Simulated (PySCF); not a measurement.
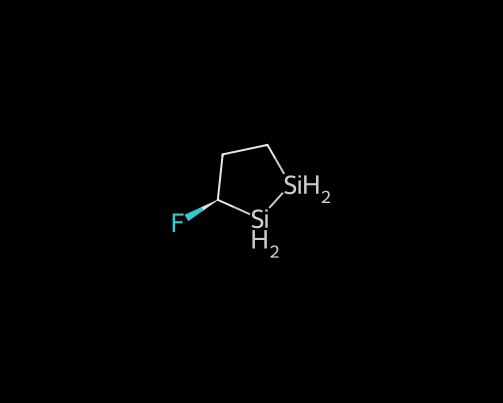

Structural formula above. The computed structure is the end point of a PBE0-D3(BJ)/def2-SVP optimisation. No frequency run is at hand to confirm it as a minimum.

Describe the 3D structure.

It has 15 atoms: 3 carbon, 9 hydrogen, 1 fluorine and 2 silicon (C3H9FSi2). As SMILES it reads `F[C@H]1CC[SiH2][SiH2]1`. Independent rings (smallest set): 1 of 5 members. Among its groups: C–F bond, Si–H bond. This geometry has C1 symmetry. Coordination, clear cases only: 3 C tetrahedral.

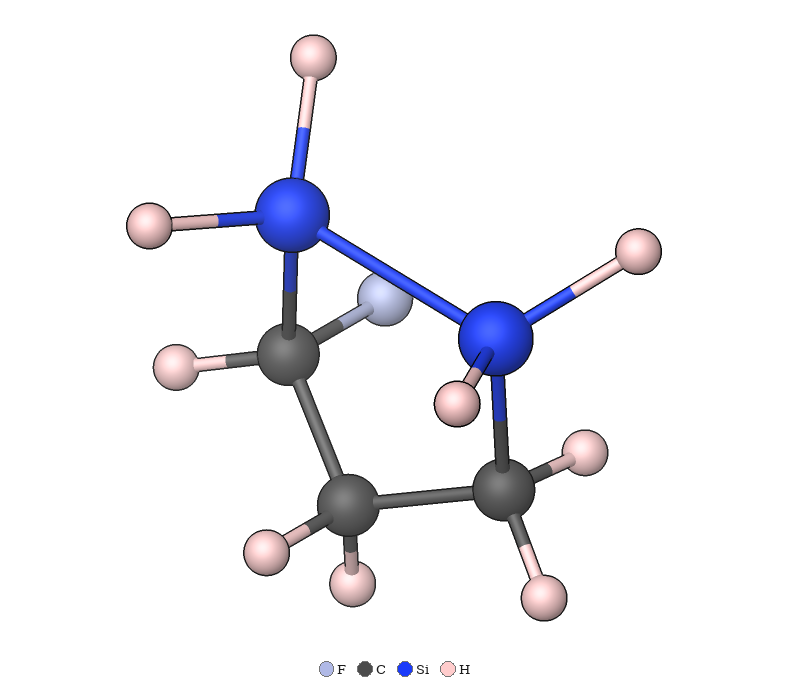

Time and hardware: the PBE0-D3(BJ)/def2-SVP geometry optimisation behind this (15 atoms in its input) took 30 s (wall time) on one thread (processor not recorded).
